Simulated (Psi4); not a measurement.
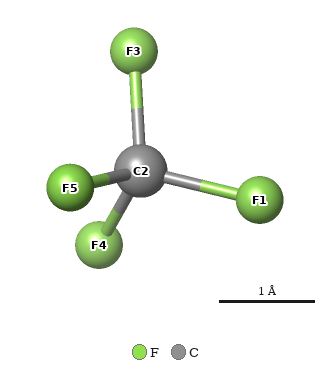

Figure 1. The structure (ball-and-stick view, seen at a tilt; atoms are numbered from 1 in the order of the input). Bond lengths as drawn: C–F 1.32 Å.

**Run report: CF$_{4}$, energy and gradient calculation**

The run: energy and gradient calculation of CF$_{4}$, SMILES FC(F)(F)F. Method and program: TPSSh/6-311+G**, RKS (Psi4 1.11).

The geometry comes from this level: PBE0-D4/def2-TZVP.

Input (job.py)
```python
import psi4

psi4.set_memory(1600000000)
psi4.set_num_threads(1)
psi4.core.set_output_file('output.dat', False)

molecule = psi4.geometry("""
F     -0.850100     0.025300     0.989500
C      0.010000    -0.014700    -0.008300
F      1.157500    -0.501300     0.420100
F     -0.464000    -0.786000    -0.966200
F      0.196600     1.203000    -0.476700
symmetry c1
""")

psi4.set_options(dict(basis='6-311+G**', scf_type='df', guess='sap'))

E = psi4.gradient('tpssh')
print('gradient / Eh bohr^-1')
print(E.np.round(6))
```

Hardware: 1 thread of AMD EPYC (Zen 5), 16 GiB of memory available, shared host.

Run as:
```bash
python job.py
```

The program's output
```
gradient() will perform analytic gradient computation.

   => Loading Basis Set <=

    Name: 6-311+G**
    Role: ORBITAL
    Keyword: BASIS

         ---------------------------------------------------------
                                   SCF
                              RKS Reference
                        1 Threads,   1525 MiB Core
         ---------------------------------------------------------

  ==> Geometry <==

    Molecular point group: c1
    Full point group: C1

    Geometry (in Angstrom), charge = 0, multiplicity = 1:

       Center              X                  Y                   Z               Mass
    ------------   -----------------  -----------------  -----------------  -----------------
         F           -0.860100000000     0.040043181323     0.997821590662    18.998403162730
         C            0.000000000000     0.000043181323     0.000021590662    12.000000000000
         F            1.147500000000    -0.486556818677     0.428421590662    18.998403162730
         F           -0.474000000000    -0.771256818677    -0.957878409338    18.998403162730
         F            0.186600000000     1.217743181323    -0.468378409338    18.998403162730

  Running in c1 symmetry.

  Rotational constants: A =      0.19156  B =      0.19156  C =      0.19155 [cm^-1]
  Rotational constants: A =   5742.87692  B =   5742.72500  C =   5742.60713 [MHz]
  Nuclear repulsion =  206.220055212762844

  Charge       = 0
  Multiplicity = 1
  Electrons    = 42
  Nalpha       = 21
  Nbeta        = 21

  ==> Algorithm <==

  SCF Algorithm Type is DF.
  DIIS enabled.
  MOM disabled.
  Fractional occupation disabled.
  Guess Type is SAP.
  Energy threshold   = 1.00e-08
  Density threshold  = 1.00e-08
  Integral threshold = 1.00e-12

  ==> Primary Basis <==

  Basis Set: 6-311+G**
    Blend: 6-311+G**
    Number of shells: 50
    Number of basis functions: 110
    Number of Cartesian functions: 115
    Spherical Harmonics?: true
    Max angular momentum: 2

  ==> DFT Potential <==

   => LibXC <=

    Version 7.1.2

   => Composite Functional: TPSSH <=

    TPSSh Hyb-GGA Exchange-Correlation Functional

    Deriv               =              1
    GGA                 =           TRUE
    Meta                =           TRUE

    Exchange Hybrid     =           TRUE
    MP2 Hybrid          =          FALSE

   => Exchange Functionals <=

    0.9000   Tao, Perdew, Staroverov & Scuseria

   => Exact (HF) Exchange <=

    0.1000               HF

   => Correlation Functionals <=

    1.0000   Tao, Perdew, Staroverov & Scuseria

   => LibXC Density Thresholds  <==

    XC_HYB_MGGA_XC_TPSSH:  1.00E-15

   => Molecular Quadrature <=

    Radial Scheme          =       TREUTLER
    Pruning Scheme         =           NONE
    Nuclear Scheme         =       TREUTLER

    Blocking Scheme        =         OCTREE
    BS radius alpha        =              1
    Pruning alpha          =              1
    Radial Points          =             75
    Spherical Points       =            302
    Total Points           =         110187
    Total Blocks           =            885
    Max Points             =            256
    Max Functions          =            108
    Weights Tolerance      =       1.00E-15

   => Loading Basis Set <=

    Name: (6-311+G** AUX)
    Role: JKFIT
    Keyword: DF_BASIS_SCF

  ==> Integral Setup <==

  DFHelper Memory: AOs need 0.051 GiB; user supplied 0.406 GiB.
  SCF_SUBTYPE=INCORE selected. In-core MEM_DF algorithm will be used.
  Using in-core AOs.

  ==> MemDFJK: Density-Fitted J/K Matrices <==

    J tasked:                   Yes
    K tasked:                   Yes
    wK tasked:                   No
    Memory [MiB]:               415
    Algorithm:                 Core
    Schwarz Cutoff:           1E-12
    Mask sparsity (%):       1.8678
    Fitting Condition:        1E-10

   => Auxiliary Basis Set <=

  Basis Set: (6-311+G** AUX)
    Blend: HEAVY-AUG-CC-PVTZ-JKFIT
    Number of shells: 150
    Number of basis functions: 520
    Number of Cartesian functions: 655
    Spherical Harmonics?: true
    Max angular momentum: 4

  Cached 100.0% of DFT collocation blocks in 0.712 [GiB].

  Minimum eigenvalue in the overlap matrix is 1.7901363648E-03.
  Reciprocal condition number of the overlap matrix is 2.3311286785E-04.
    Using symmetric orthogonalization.

  ==> Pre-Iterations <==

  ==> SAP guess <==

   => Molecular Quadrature <=

    Radial Scheme          =       TREUTLER
    Pruning Scheme         =           NONE
    Nuclear Scheme         =       TREUTLER

    Blocking Scheme        =         OCTREE
    BS radius alpha        =              1
    Pruning alpha          =              1
    Radial Points          =             75
    Spherical Points       =            302
    Total Points           =         110185
    Total Blocks           =            885
    Max Points             =            255
    Max Functions          =            108
    Weights Tolerance      =       1.00E-15

   -------------------------------------------------------
    Irrep   Nso     Nmo     Nalpha   Nbeta   Ndocc  Nsocc
   -------------------------------------------------------
     A        110     110      21      21      21       0
   -------------------------------------------------------
    Total     110     110      21      21      21       0
   -------------------------------------------------------

  ==> Iterations <==

                           Total Energy        Delta E     RMS |[F,P]|

   @DF-RKS iter   1:  -437.16764799348334   -4.37168e+02   1.18221e-02 DIIS/ADIIS
   @DF-RKS iter   2:  -437.23669875466180   -6.90508e-02   8.98586e-03 DIIS/ADIIS
   @DF-RKS iter   3:  -437.59605947054860   -3.59361e-01   2.05375e-03 DIIS/ADIIS
   @DF-RKS iter   4:  -437.60643209246928   -1.03726e-02   1.19712e-03 DIIS/ADIIS
   @DF-RKS iter   5:  -437.61083587720464   -4.40378e-03   2.15966e-05 DIIS
   @DF-RKS iter   6:  -437.61083708487081   -1.20767e-06   1.67984e-06 DIIS
   @DF-RKS iter   7:  -437.61083709696862   -1.20978e-08   2.57483e-07 DIIS
   @DF-RKS iter   8:  -437.61083709708578   -1.17154e-10   1.75729e-07 DIIS
   @DF-RKS iter   9:  -437.61083709718883   -1.03057e-10   1.10951e-08 DIIS
   @DF-RKS iter  10:  -437.61083709718991   -1.08002e-12   3.74024e-10 DIIS
  Energy and wave function converged.

  ==> Post-Iterations <==

   Electrons on quadrature grid:
      Ntotal   =   42.0000063765 ; deviation = 6.377e-06

    Orbital Energies [Eh]
    ---------------------

    Doubly Occupied:

       1A    -24.668840     2A    -24.668828     3A    -24.668813
       4A    -24.668799     5A    -10.460017     6A     -1.370185
       7A     -1.254127     8A     -1.254106     9A     -1.254083
      10A     -0.723433    11A     -0.632716    12A     -0.632708
      13A     -0.632700    14A     -0.494983    15A     -0.494972
      16A     -0.469318    17A     -0.469311    18A     -0.469305
      19A     -0.423256    20A     -0.423248    21A     -0.423241

    Virtual:

      22A      0.012703    23A      0.053805    24A      0.053806
      25A      0.053807    26A      0.144587    27A      0.144608
      28A      0.144635    29A      0.172579    30A      0.225923
      31A      0.225928    32A      0.229106    33A      0.229112
      34A      0.229121    35A      0.251485    36A      0.310050
      37A      0.310056    38A      0.310061    39A      0.315330
      40A      0.315332    41A      0.315334    42A      0.335009
      43A      0.416336    44A      0.416342    45A      0.416351
      46A      0.631805    47A      0.631834    48A      0.631856
      49A      0.907710    50A      1.052959    51A      1.052990
      52A      1.212027    53A      1.212039    54A      1.212047
      55A      1.340350    56A      1.374770    57A      1.374781
      58A      1.374790    59A      1.376786    60A      1.376796
      61A      1.413151    62A      1.413157    63A      1.413163
      64A      1.744247    65A      1.744257    66A      1.744279
      67A      1.825664    68A      1.825688    69A      1.825708
      70A      2.122243    71A      2.828783    72A      2.828859
      73A      2.828911    74A      3.660939    75A      3.660951
      76A      3.660967    77A      3.703779    78A      3.703796
      79A      3.703847    80A      3.703893    81A      3.703938
      82A      3.743973    83A      3.744020    84A      3.744030
      85A      4.093149    86A      4.093181    87A      4.093210
      88A      4.190496    89A      4.244297    90A      4.244329
      91A      4.890365    92A      4.890385    93A      4.890416
      94A      6.190235    95A      6.190369    96A      6.302304
      97A      6.302332    98A      6.302416    99A      6.303496
     100A      6.303573   101A      6.303642   102A      6.305475
     103A      6.746688   104A      6.746739   105A      6.746806
     106A     23.538420   107A     66.926458   108A     66.926488
     109A     66.926495   110A     67.008717

    Final Occupation by Irrep:
              A
    DOCC [    21 ]
    NA   [    21 ]
    NB   [    21 ]

  @DF-RKS Final Energy:  -437.61083709718991

   => Energetics <=

    Nuclear Repulsion Energy =            206.2200552127628441
    One-Electron Energy =               -1017.3157754313687064
    Two-Electron Energy =                 416.2676330462800820
    DFT Exchange-Correlation Energy =     -42.7827499248641914
    Empirical Dispersion Energy =           0.0000000000000000
    VV10 Nonlocal Energy =                  0.0000000000000000
    Total Energy =                       -437.6108370971899149

Computation Completed

Properties will be evaluated at   0.000000,   0.000000,   0.000000 [a0]

Properties computed using the SCF density matrix

 Multipole Moments:

 ------------------------------------------------------------------------------------
     Multipole            Electronic (a.u.)      Nuclear  (a.u.)        Total (a.u.)
 ------------------------------------------------------------------------------------

 L = 1.  Multiply by 2.5417464519 to convert [e a0] to [Debye]
 Dipole X            :         -0.0000266           -0.0000000           -0.0000266
 Dipole Y            :          0.0001457            0.0000257            0.0001715
 Dipole Z            :          0.0000686            0.0000129            0.0000814
 Magnitude           :                                                    0.0001917

 ------------------------------------------------------------------------------------

	total time  =          9 seconds =       0.15 minutes

         ------------------------------------------------------------
                                   SCF GRAD
         ------------------------------------------------------------

  ==> Geometry <==

    Molecular point group: c1
    Full point group: C1

    Geometry (in Angstrom), charge = 0, multiplicity = 1:

       Center              X                  Y                   Z               Mass
    ------------   -----------------  -----------------  -----------------  -----------------
         F           -0.860100000000     0.040043181323     0.997821590662    18.998403162730
         C            0.000000000000     0.000043181323     0.000021590662    12.000000000000
         F            1.147500000000    -0.486556818677     0.428421590662    18.998403162730
         F           -0.474000000000    -0.771256818677    -0.957878409338    18.998403162730
         F            0.186600000000     1.217743181323    -0.468378409338    18.998403162730

  Nuclear repulsion =  206.220055212762873

  ==> Basis Set <==

  Basis Set: 6-311+G**
    Blend: 6-311+G**
    Number of shells: 50
    Number of basis functions: 110
    Number of Cartesian functions: 115
    Spherical Harmonics?: true
    Max angular momentum: 2

  ==> DFJKGrad: Density-Fitted SCF Gradients <==

    Gradient:                    1
    J tasked:                  Yes
    K tasked:                  Yes
    wK tasked:                  No
    Integrals threads:           1
    Memory [MiB]:             1144
    Schwarz Cutoff:          1E-12
    Fitting Condition:       1E-10

   => Auxiliary Basis Set <=

  Basis Set: (6-311+G** AUX)
    Blend: HEAVY-AUG-CC-PVTZ-JKFIT
    Number of shells: 150
    Number of basis functions: 520
    Number of Cartesian functions: 655
    Spherical Harmonics?: true
    Max angular momentum: 4

  ==> DFT Potential <==

   => LibXC <=

    Version 7.1.2

   => Composite Functional: TPSSH <=

    TPSSh Hyb-GGA Exchange-Correlation Functional

    Deriv               =              1
    GGA                 =           TRUE
    Meta                =           TRUE

    Exchange Hybrid     =           TRUE
    MP2 Hybrid          =          FALSE

   => Exchange Functionals <=

    0.9000   Tao, Perdew, Staroverov & Scuseria

   => Exact (HF) Exchange <=

    0.1000               HF

   => Correlation Functionals <=

    1.0000   Tao, Perdew, Staroverov & Scuseria

   => LibXC Density Thresholds  <==

    XC_HYB_MGGA_XC_TPSSH:  1.00E-15

   => Molecular Quadrature <=

    Radial Scheme          =       TREUTLER
    Pruning Scheme         =           NONE
    Nuclear Scheme         =       TREUTLER

    Blocking Scheme        =         OCTREE
    BS radius alpha        =              1
    Pruning alpha          =              1
    Radial Points          =             75
    Spherical Points       =            302
    Total Points           =         110187
    Total Blocks           =            885
    Max Points             =            256
    Max Functions          =            108
    Weights Tolerance      =       1.00E-15

  -Total Gradient:
     Atom            X                  Y                   Z
    ------   -----------------  -----------------  -----------------
       1        0.008861699871    -0.000440437352    -0.010305674000
       2       -0.000011101788     0.000048822657     0.000041327858
       3       -0.011815910374     0.005007372023    -0.004416042830
       4        0.004890411076     0.007924589940     0.009889829366
       5       -0.001888426305    -0.012497952665     0.004769459567

	total time  =          2 seconds =       0.03 minutes
```

Standard output
```
gradient / Eh bohr^-1
[[ 8.8620e-03 -4.4000e-04 -1.0306e-02]
 [-1.1000e-05  4.9000e-05  4.1000e-05]
 [-1.1816e-02  5.0070e-03 -4.4160e-03]
 [ 4.8900e-03  7.9250e-03  9.8900e-03]
 [-1.8880e-03 -1.2498e-02  4.7690e-03]]
```

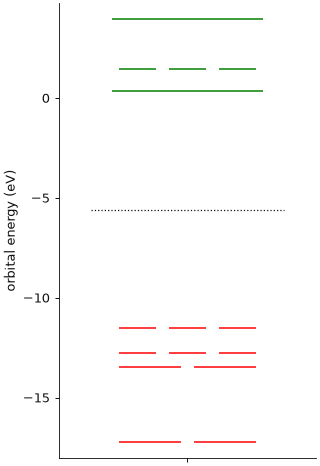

Figure 2. Orbital energies near the frontier; the dotted line parts filled from empty levels, and levels within 0.02 eV of each other stand side by side. Highest filled −11.52 eV, lowest empty 0.35 eV, 11.87 eV apart.

Key numbers

```tsv
quantity	value
outcome	converged
total energy	−437.610837 hartree
basis functions	110
largest force	0.699 eV/Å
HOMO	−11.52 eV
LUMO	0.35 eV
dipole moment	0.00 D
wall time	12 s
peak memory	0.98 GiB
```
